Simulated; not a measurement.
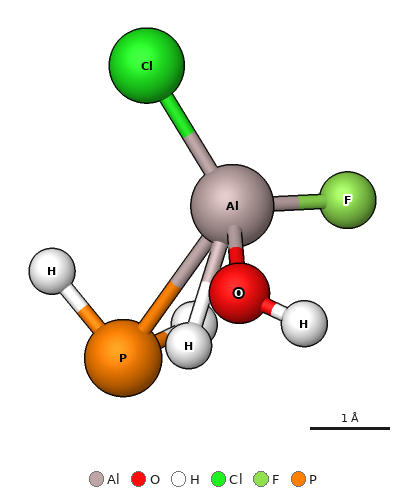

The input geometry (ball-and-stick view, seen at a tilt). Sticks mark near contacts. Bond lengths as drawn: Al–Cl 2.10 Å, Al–F 1.67 Å, Al–H 1.93 Å, Al–O 1.81 Å, Al–P 2.56 Å, H–O 0.97 Å and H–P 1.42 to 1.43 Å.

**Molecular dynamics of AlPH₄ClOF (part 1 of 3)**

System: AlPH₄ClOF.
Method: RKS r2SCAN/def2-SVP.

It belongs to a series of runs on one base structure; here: dynamics from the highest image of the converged band.

## Input
```yaml
crystal:
  periodic: [false, false, false]
  atoms:
    - { symbol: Al, position_ang: [0.326582, 0.381149, 0.173657] }
    - { symbol: O, position_ang: [-0.167326, -0.142108, 1.839491] }
    - { symbol: H, position_ang: [-1.059231, -0.441674, 2.07129] }
    - { symbol: Cl, position_ang: [2.087717, -0.477708, -0.583394] }
    - { symbol: F, position_ang: [-0.993135, 0.508512, -0.839449] }
    - { symbol: P, position_ang: [0.685365, 2.626161, 1.354972] }
    - { symbol: H, position_ang: [1.970264, 2.363344, 0.79783] }
    - { symbol: H, position_ang: [0.013825, 2.900541, 0.125993] }
    - { symbol: H, position_ang: [0.078238, 1.134383, 1.930712] }
basis:
  gaussian: { orbitals: def2-SVP }
hamiltonian:
  xc: r2scan
md:
  timestep: 0.5
  n_steps: 200
  ensemble: nve
  temperature: 300.0
  initial_velocities: maxwell_boltzmann
  seed: 11411
```

Command:
```bash
dft run input.yaml --threads 4 --pin off --max-ram 5120MiB --backend cpu --events-out ev --progress --plain --runs-dir out
```

## The program's output
```
Engine: dft, aarch64-unknown-linux-gnu
Functional definition: r2SCAN
  parameter k0 = 0.174
  parameter k1 = 0.065
  parameter a1 = 4.9479
  exchange = r2scan_x(k0 = k0, k1 = k1, a1 = a1)
  correlation = r2scan_c
1118 factors; their error is unknown
mean field evaluation 1: about -33219.0831 eV, gradient 5.9e1 eV
mean field evaluation 2: about -33201.1347 eV, gradient 1.1e2 eV
mean field evaluation 4: about -33224.9704 eV, gradient 4.8e0 eV
mean field evaluation 8: about -33225.0262 eV, gradient 1.2e-1 eV
mean field evaluation 16: about -33224.9770 eV, gradient 6.0e-5 eV
mean field -33224.97704723 eV, -1220.9953857875 hartree, gradient 1.5e-5 eV, S^2 0.000000; 0 other end points of the search recorded, 0 dependent functions left out
the calculation of the forces begins
reference -33224.97705855 eV, -1220.9953862035 hartree; 33, 33 occupied and 69, 69 virtual orbitals, 1118 factors
md step     0: t =     0.00 fs  T =   300.0 K  F+E_penalty+E_count = -33224.97704723 eV  E_kin = 0.271446 eV  conserved = -33224.70560124 eV  (29 SCF iters)
these checks for a lower state are left out or cut short: starts, cluster_reference, orbital_swaps, neighbouring_geometries, increment
1118 factors; their error is unknown
mean field -33224.97460796 eV, -1220.9952961457 hartree, gradient 1.1e-5 eV, S^2 0.000000; 0 other end points of the search recorded, 0 dependent functions left out
the calculation of the forces begins
reference -33224.97461928 eV, -1220.9952965619 hartree; 33, 33 occupied and 69, 69 virtual orbitals, 1118 factors
md step     1: t =     0.50 fs  T =   297.3 K  F+E_penalty+E_count = -33224.97460796 eV  E_kin = 0.269011 eV  conserved = -33224.70559675 eV  (31 SCF iters)
[... from here on the SCF iterations and repeated set-up lines of each step are left out, up to the last step ...]
md step     2: t =     1.00 fs  T =   289.5 K  F+E_penalty+E_count = -33224.96752870 eV  E_kin = 0.261988 eV  conserved = -33224.70554109 eV  (31 SCF iters)
md step     3: t =     1.50 fs  T =   277.7 K  F+E_penalty+E_count = -33224.95676208 eV  E_kin = 0.251307 eV  conserved = -33224.70545470 eV  (30 SCF iters)
md step     4: t =     2.00 fs  T =   263.5 K  F+E_penalty+E_count = -33224.94374114 eV  E_kin = 0.238379 eV  conserved = -33224.70536263 eV  (30 SCF iters)
md step     5: t =     2.50 fs  T =   248.3 K  F+E_penalty+E_count = -33224.92997583 eV  E_kin = 0.224689 eV  conserved = -33224.70528677 eV  (30 SCF iters)
md step     6: t =     3.00 fs  T =   233.7 K  F+E_penalty+E_count = -33224.91670218 eV  E_kin = 0.211462 eV  conserved = -33224.70524013 eV  (30 SCF iters)
md step     7: t =     3.50 fs  T =   220.4 K  F+E_penalty+E_count = -33224.90468225 eV  E_kin = 0.199459 eV  conserved = -33224.70522296 eV  (32 SCF iters)
md step     8: t =     4.00 fs  T =   208.9 K  F+E_penalty+E_count = -33224.89420086 eV  E_kin = 0.188976 eV  conserved = -33224.70522443 eV  (31 SCF iters)
md step     9: t =     4.50 fs  T =   199.0 K  F+E_penalty+E_count = -33224.88524123 eV  E_kin = 0.180014 eV  conserved = -33224.70522695 eV  (31 SCF iters)
md step    10: t =     5.00 fs  T =   190.7 K  F+E_penalty+E_count = -33224.87776542 eV  E_kin = 0.172551 eV  conserved = -33224.70521415 eV  (31 SCF iters)
md step    11: t =     5.50 fs  T =   184.3 K  F+E_penalty+E_count = -33224.87197051 eV  E_kin = 0.166790 eV  conserved = -33224.70518026 eV  (31 SCF iters)
md step    12: t =     6.00 fs  T =   180.4 K  F+E_penalty+E_count = -33224.86837656 eV  E_kin = 0.163241 eV  conserved = -33224.70513571 eV  (32 SCF iters)
md step    13: t =     6.50 fs  T =   179.7 K  F+E_penalty+E_count = -33224.86766490 eV  E_kin = 0.162561 eV  conserved = -33224.70510352 eV  (31 SCF iters)
md step    14: t =     7.00 fs  T =   182.6 K  F+E_penalty+E_count = -33224.87032701 eV  E_kin = 0.165221 eV  conserved = -33224.70510602 eV  (31 SCF iters)
md step    15: t =     7.50 fs  T =   189.2 K  F+E_penalty+E_count = -33224.87632599 eV  E_kin = 0.171176 eV  conserved = -33224.70514961 eV  (31 SCF iters)
md step    16: t =     8.00 fs  T =   198.7 K  F+E_penalty+E_count = -33224.88499697 eV  E_kin = 0.179777 eV  conserved = -33224.70521955 eV  (32 SCF iters)
md step    17: t =     8.50 fs  T =   210.0 K  F+E_penalty+E_count = -33224.89526799 eV  E_kin = 0.189979 eV  conserved = -33224.70528877 eV  (31 SCF iters)
md step    18: t =     9.00 fs  T =   221.9 K  F+E_penalty+E_count = -33224.90607531 eV  E_kin = 0.200743 eV  conserved = -33224.70533219 eV  (28 SCF iters)
md step    19: t =     9.50 fs  T =   233.6 K  F+E_penalty+E_count = -33224.91674224 eV  E_kin = 0.211402 eV  conserved = -33224.70534032 eV  (31 SCF iters)
md step    20: t =    10.00 fs  T =   245.1 K  F+E_penalty+E_count = -33224.92713351 eV  E_kin = 0.221813 eV  conserved = -33224.70532034 eV  (30 SCF iters)
md step    21: t =    10.50 fs  T =   256.7 K  F+E_penalty+E_count = -33224.93755419 eV  E_kin = 0.232265 eV  conserved = -33224.70528952 eV  (30 SCF iters)
md step    22: t =    11.00 fs  T =   268.8 K  F+E_penalty+E_count = -33224.94848431 eV  E_kin = 0.243217 eV  conserved = -33224.70526693 eV  (31 SCF iters)
md step    23: t =    11.50 fs  T =   281.8 K  F+E_penalty+E_count = -33224.96028157 eV  E_kin = 0.255015 eV  conserved = -33224.70526617 eV  (30 SCF iters)
md step    24: t =    12.00 fs  T =   295.8 K  F+E_penalty+E_count = -33224.97296755 eV  E_kin = 0.267676 eV  conserved = -33224.70529130 eV  (30 SCF iters)
md step    25: t =    12.50 fs  T =   310.4 K  F+E_penalty+E_count = -33224.98616387 eV  E_kin = 0.280828 eV  conserved = -33224.70533598 eV  (31 SCF iters)
md step    26: t =    13.00 fs  T =   324.7 K  F+E_penalty+E_count = -33224.99919340 eV  E_kin = 0.293808 eV  conserved = -33224.70538519 eV  (31 SCF iters)
md step    27: t =    13.50 fs  T =   338.1 K  F+E_penalty+E_count = -33225.01131686 eV  E_kin = 0.305897 eV  conserved = -33224.70541995 eV  (29 SCF iters)
md step    28: t =    14.00 fs  T =   349.9 K  F+E_penalty+E_count = -33225.02202781 eV  E_kin = 0.316603 eV  conserved = -33224.70542438 eV  (31 SCF iters)
md step    29: t =    14.50 fs  T =   360.2 K  F+E_penalty+E_count = -33225.03129230 eV  E_kin = 0.325899 eV  conserved = -33224.70539342 eV  (31 SCF iters)
md step    30: t =    15.00 fs  T =   369.4 K  F+E_penalty+E_count = -33225.03961817 eV  E_kin = 0.334282 eV  conserved = -33224.70533613 eV  (31 SCF iters)
md step    31: t =    15.50 fs  T =   378.7 K  F+E_penalty+E_count = -33225.04790357 eV  E_kin = 0.342631 eV  conserved = -33224.70527247 eV  (31 SCF iters)
md step    32: t =    16.00 fs  T =   388.9 K  F+E_penalty+E_count = -33225.05712477 eV  E_kin = 0.351902 eV  conserved = -33224.70522311 eV  (31 SCF iters)
md step    33: t =    16.50 fs  T =   401.0 K  F+E_penalty+E_count = -33225.06801940 eV  E_kin = 0.362820 eV  conserved = -33224.70519923 eV  (31 SCF iters)
md step    34: t =    17.00 fs  T =   415.2 K  F+E_penalty+E_count = -33225.08091656 eV  E_kin = 0.375716 eV  conserved = -33224.70520010 eV  (30 SCF iters)
md step    35: t =    17.50 fs  T =   431.6 K  F+E_penalty+E_count = -33225.09575255 eV  E_kin = 0.390534 eV  conserved = -33224.70521854 eV  (31 SCF iters)
md step    36: t =    18.00 fs  T =   449.8 K  F+E_penalty+E_count = -33225.11219629 eV  E_kin = 0.406949 eV  conserved = -33224.70524699 eV  (30 SCF iters)
md step    37: t =    18.50 fs  T =   469.2 K  F+E_penalty+E_count = -33225.12978727 eV  E_kin = 0.424508 eV  conserved = -33224.70527918 eV  (29 SCF iters)
md step    38: t =    19.00 fs  T =   489.3 K  F+E_penalty+E_count = -33225.14805037 eV  E_kin = 0.442742 eV  conserved = -33224.70530830 eV  (31 SCF iters)
md step    39: t =    19.50 fs  T =   509.8 K  F+E_penalty+E_count = -33225.16660140 eV  E_kin = 0.461273 eV  conserved = -33224.70532791 eV  (30 SCF iters)
md step    40: t =    20.00 fs  T =   530.4 K  F+E_penalty+E_count = -33225.18523273 eV  E_kin = 0.479897 eV  conserved = -33224.70533541 eV  (30 SCF iters)
md step    41: t =    20.50 fs  T =   551.1 K  F+E_penalty+E_count = -33225.20393809 eV  E_kin = 0.498605 eV  conserved = -33224.70533350 eV  (31 SCF iters)
md step    42: t =    21.00 fs  T =   572.0 K  F+E_penalty+E_count = -33225.22285663 eV  E_kin = 0.517528 eV  conserved = -33224.70532849 eV  (31 SCF iters)
md step    43: t =    21.50 fs  T =   593.3 K  F+E_penalty+E_count = -33225.24216352 eV  E_kin = 0.536837 eV  conserved = -33224.70532643 eV  (31 SCF iters)
md step    44: t =    22.00 fs  T =   615.2 K  F+E_penalty+E_count = -33225.26196941 eV  E_kin = 0.556640 eV  conserved = -33224.70532968 eV  (31 SCF iters)
md step    45: t =    22.50 fs  T =   637.6 K  F+E_penalty+E_count = -33225.28228332 eV  E_kin = 0.576948 eV  conserved = -33224.70533510 eV  (31 SCF iters)
md step    46: t =    23.00 fs  T =   660.6 K  F+E_penalty+E_count = -33225.30305054 eV  E_kin = 0.597712 eV  conserved = -33224.70533889 eV  (29 SCF iters)
md step    47: t =    23.50 fs  T =   684.0 K  F+E_penalty+E_count = -33225.32420575 eV  E_kin = 0.618865 eV  conserved = -33224.70534123 eV  (30 SCF iters)
md step    48: t =    24.00 fs  T =   707.7 K  F+E_penalty+E_count = -33225.34566567 eV  E_kin = 0.640317 eV  conserved = -33224.70534848 eV  (29 SCF iters)
md step    49: t =    24.50 fs  T =   731.5 K  F+E_penalty+E_count = -33225.36723657 eV  E_kin = 0.661868 eV  conserved = -33224.70536815 eV  (30 SCF iters)
md step    50: t =    25.00 fs  T =   755.0 K  F+E_penalty+E_count = -33225.38851948 eV  E_kin = 0.683121 eV  conserved = -33224.70539882 eV  (29 SCF iters)
md step    51: t =    25.50 fs  T =   777.5 K  F+E_penalty+E_count = -33225.40894874 eV  E_kin = 0.703521 eV  conserved = -33224.70542737 eV  (30 SCF iters)
md step    52: t =    26.00 fs  T =   798.6 K  F+E_penalty+E_count = -33225.42799658 eV  E_kin = 0.722557 eV  conserved = -33224.70543917 eV  (30 SCF iters)
md step    53: t =    26.50 fs  T =   817.8 K  F+E_penalty+E_count = -33225.44539538 eV  E_kin = 0.739963 eV  conserved = -33224.70543272 eV  (31 SCF iters)
md step    54: t =    27.00 fs  T =   835.2 K  F+E_penalty+E_count = -33225.46116908 eV  E_kin = 0.755747 eV  conserved = -33224.70542225 eV  (31 SCF iters)
md step    55: t =    27.50 fs  T =   851.0 K  F+E_penalty+E_count = -33225.47542776 eV  E_kin = 0.770002 eV  conserved = -33224.70542604 eV  (30 SCF iters)
md step    56: t =    28.00 fs  T =   865.0 K  F+E_penalty+E_count = -33225.48810241 eV  E_kin = 0.782653 eV  conserved = -33224.70544971 eV  (30 SCF iters)
md step    57: t =    28.50 fs  T =   876.8 K  F+E_penalty+E_count = -33225.49885796 eV  E_kin = 0.793376 eV  conserved = -33224.70548155 eV  (28 SCF iters)
md step    58: t =    29.00 fs  T =   886.1 K  F+E_penalty+E_count = -33225.50725194 eV  E_kin = 0.801749 eV  conserved = -33224.70550325 eV  (30 SCF iters)
md step    59: t =    29.50 fs  T =   892.4 K  F+E_penalty+E_count = -33225.51299415 eV  E_kin = 0.807490 eV  conserved = -33224.70550386 eV  (31 SCF iters)
md step    60: t =    30.00 fs  T =   895.9 K  F+E_penalty+E_count = -33225.51610778 eV  E_kin = 0.810623 eV  conserved = -33224.70548525 eV  (30 SCF iters)
md step    61: t =    30.50 fs  T =   896.8 K  F+E_penalty+E_count = -33225.51690703 eV  E_kin = 0.811450 eV  conserved = -33224.70545733 eV  (30 SCF iters)
md step    62: t =    31.00 fs  T =   895.7 K  F+E_penalty+E_count = -33225.51584868 eV  E_kin = 0.810418 eV  conserved = -33224.70543116 eV  (29 SCF iters)
md step    63: t =    31.50 fs  T =   892.9 K  F+E_penalty+E_count = -33225.51335997 eV  E_kin = 0.807945 eV  conserved = -33224.70541526 eV  (30 SCF iters)
md step    64: t =    32.00 fs  T =   888.9 K  F+E_penalty+E_count = -33225.50970319 eV  E_kin = 0.804288 eV  conserved = -33224.70541517 eV  (30 SCF iters)
md step    65: t =    32.50 fs  T =   883.5 K  F+E_penalty+E_count = -33225.50488388 eV  E_kin = 0.799450 eV  conserved = -33224.70543410 eV  (30 SCF iters)
md step    66: t =    33.00 fs  T =   876.6 K  F+E_penalty+E_count = -33225.49860421 eV  E_kin = 0.793134 eV  conserved = -33224.70547041 eV  (29 SCF iters)
md step    67: t =    33.50 fs  T =   867.4 K  F+E_penalty+E_count = -33225.49030938 eV  E_kin = 0.784799 eV  conserved = -33224.70551033 eV  (30 SCF iters)
md step    68: t =    34.00 fs  T =   855.3 K  F+E_penalty+E_count = -33225.47940698 eV  E_kin = 0.773877 eV  conserved = -33224.70552968 eV  (29 SCF iters)
md step    69: t =    34.50 fs  T =   840.1 K  F+E_penalty+E_count = -33225.46563643 eV  E_kin = 0.760130 eV  conserved = -33224.70550655 eV  (30 SCF iters)
md step    70: t =    35.00 fs  T =   822.2 K  F+E_penalty+E_count = -33225.44939583 eV  E_kin = 0.743957 eV  conserved = -33224.70543885 eV  (29 SCF iters)
md step    71: t =    35.50 fs  T =   802.8 K  F+E_penalty+E_count = -33225.43175803 eV  E_kin = 0.726405 eV  conserved = -33224.70535307 eV  (28 SCF iters)
md step    72: t =    36.00 fs  T =   783.3 K  F+E_penalty+E_count = -33225.41406746 eV  E_kin = 0.708779 eV  conserved = -33224.70528885 eV  (29 SCF iters)
md step    73: t =    36.50 fs  T =   764.9 K  F+E_penalty+E_count = -33225.39734194 eV  E_kin = 0.692070 eV  conserved = -33224.70527203 eV  (30 SCF iters)
md step    74: t =    37.00 fs  T =   747.8 K  F+E_penalty+E_count = -33225.38188208 eV  E_kin = 0.676585 eV  conserved = -33224.70529743 eV  (31 SCF iters)
md step    75: t =    37.50 fs  T =   731.6 K  F+E_penalty+E_count = -33225.36733722 eV  E_kin = 0.662000 eV  conserved = -33224.70533734 eV  (32 SCF iters)
md step    76: t =    38.00 fs  T =   715.9 K  F+E_penalty+E_count = -33225.35311641 eV  E_kin = 0.647753 eV  conserved = -33224.70536361 eV  (29 SCF iters)
md step    77: t =    38.50 fs  T =   700.1 K  F+E_penalty+E_count = -33225.33881838 eV  E_kin = 0.633454 eV  conserved = -33224.70536427 eV  (32 SCF iters)
md step    78: t =    39.00 fs  T =   684.2 K  F+E_penalty+E_count = -33225.32442790 eV  E_kin = 0.619083 eV  conserved = -33224.70534443 eV  (31 SCF iters)
md step    79: t =    39.50 fs  T =   668.6 K  F+E_penalty+E_count = -33225.31024861 eV  E_kin = 0.604931 eV  conserved = -33224.70531809 eV  (32 SCF iters)
md step    80: t =    40.00 fs  T =   653.6 K  F+E_penalty+E_count = -33225.29669140 eV  E_kin = 0.591392 eV  conserved = -33224.70529955 eV  (31 SCF iters)
md step    81: t =    40.50 fs  T =   639.6 K  F+E_penalty+E_count = -33225.28404593 eV  E_kin = 0.578746 eV  conserved = -33224.70529988 eV  (32 SCF iters)
md step    82: t =    41.00 fs  T =   626.6 K  F+E_penalty+E_count = -33225.27229826 eV  E_kin = 0.566972 eV  conserved = -33224.70532590 eV  (32 SCF iters)
md step    83: t =    41.50 fs  T =   614.1 K  F+E_penalty+E_count = -33225.26102444 eV  E_kin = 0.555648 eV  conserved = -33224.70537684 eV  (32 SCF iters)
md step    84: t =    42.00 fs  T =   601.2 K  F+E_penalty+E_count = -33225.24941613 eV  E_kin = 0.543977 eV  conserved = -33224.70543864 eV  (32 SCF iters)
md step    85: t =    42.50 fs  T =   586.9 K  F+E_penalty+E_count = -33225.23651770 eV  E_kin = 0.531035 eV  conserved = -33224.70548269 eV  (31 SCF iters)
md step    86: t =    43.00 fs  T =   570.5 K  F+E_penalty+E_count = -33225.22167518 eV  E_kin = 0.516198 eV  conserved = -33224.70547740 eV  (30 SCF iters)
md step    87: t =    43.50 fs  T =   552.2 K  F+E_penalty+E_count = -33225.20500895 eV  E_kin = 0.499598 eV  conserved = -33224.70541105 eV  (30 SCF iters)
md step    88: t =    44.00 fs  T =   533.0 K  F+E_penalty+E_count = -33225.18757155 eV  E_kin = 0.482263 eV  conserved = -33224.70530873 eV  (30 SCF iters)
md step    89: t =    44.50 fs  T =   514.7 K  F+E_penalty+E_count = -33225.17095397 eV  E_kin = 0.465731 eV  conserved = -33224.70522313 eV  (31 SCF iters)
md step    90: t =    45.00 fs  T =   498.8 K  F+E_penalty+E_count = -33225.15648496 eV  E_kin = 0.451285 eV  conserved = -33224.70520022 eV  (31 SCF iters)
```

The r2SCAN/def2-SVP dynamics run behind this (9 atoms in its input) took 5.8 min of wall time on 4 threads of Arm Neoverse V2, with a peak memory of 0.17 GiB. The host was shared, so the time is rough. The program was a development build.
